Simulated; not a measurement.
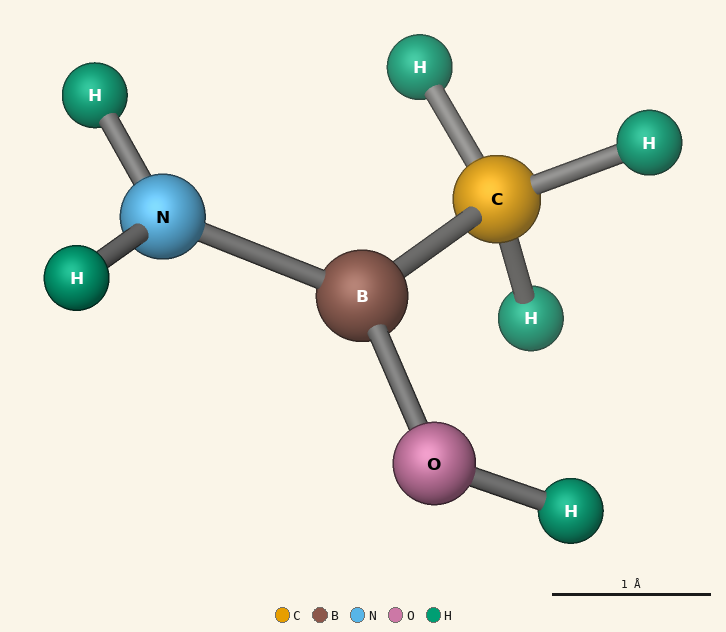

Starting geometry of the run.

Input:

```yaml
crystal:
  periodic: [false, false, false]
  atoms:
    - {symbol: C, position_ang: [-0.968838, 0.700537, -0.137491]}
    - {symbol: B, position_ang: [0.364890, -0.143030, -0.097626]}
    - {symbol: N, position_ang: [0.612711, -1.099060, 0.899574]}
    - {symbol: O, position_ang: [1.352589, 0.021524, -1.045865]}
    - {symbol: H, position_ang: [-1.506469, 0.537347, -1.077628]}
    - {symbol: H, position_ang: [-1.656673, 0.463691, 0.676899]}
    - {symbol: H, position_ang: [-0.754654, 1.773244, -0.083261]}
    - {symbol: H, position_ang: [1.460989, -1.637725, 0.926803]}
    - {symbol: H, position_ang: [-0.034352, -1.301332, 1.637871]}
    - {symbol: H, position_ang: [1.129807, 0.684815, -1.699296]}
basis:
  gaussian: {orbitals: def2-SVP}
hamiltonian: {xc: {name: BLYP}}
md: {timestep: 1 fs, n_steps: 30, ensemble: nve, temperature: 300, initial_velocities: maxwell_boltzmann, seed: 590}
```

It was started with:

```sh
dft run in.yaml --threads 2 --pin off --events-out ev --progress --plain --max-ram 32768MiB --backend cpu
```

Result (its end):

```
mean field -5344.82768714 eV, -196.4187946480 hartree, gradient 2.1e-5 eV, S^2 0.000000; 1 other end points of the search recorded, 0 dependent functions left out
the calculation of the forces begins
reference -5344.82798631 eV, -196.4188056423 hartree; 16, 16 occupied and 70, 70 virtual orbitals, 975 factors
md step    30: t =    30.00 fs  T =   167.1 K  F+E_penalty+E_count = -5344.82768714 eV  E_kin = 0.172842 eV  conserved = -5344.65484472 eV  (29 SCF iters)
Total energy: -5344.82798631 eV, -196.4188056423 hartree
Atom 0 at    -0.959890     0.726612    -0.167494 Å, force    -0.773320    -1.060693     0.306936 eV/Å
Atom 1 at     0.394356    -0.143828    -0.069824 Å, force     0.097320     0.252734    -0.389733 eV/Å
Atom 2 at     0.634857    -1.111788     0.952909 Å, force    -0.911148    -0.633962     0.481841 eV/Å
Atom 3 at     1.335906     0.036313    -1.078120 Å, force     0.026530     0.115031    -0.043659 eV/Å
Atom 4 at    -1.438309     0.501209    -1.184504 Å, force     0.379368     0.480283     0.793681 eV/Å
Atom 5 at    -1.692222     0.321584     0.596342 Å, force     0.209033     0.482715    -0.414612 eV/Å
Atom 6 at    -0.864723     1.828382    -0.001197 Å, force     0.033996    -0.306162    -0.212300 eV/Å
Atom 7 at     1.338445    -1.879499     0.903502 Å, force    -0.467870     0.773203    -0.023454 eV/Å
Atom 8 at    -0.178828    -1.348211     1.579878 Å, force     1.120016     0.184665    -0.638412 eV/Å
Atom 9 at     1.008725     0.736570    -1.682456 Å, force     0.286074    -0.287813     0.139712 eV/Å
Dipole moment:    -0.202833    -0.072339     0.047542 e Å
```

Self-consistency was reached.

The run behind this (10 atoms in its input) needed 42 s of wall time on 2 threads (processor not recorded). The program was a development build.
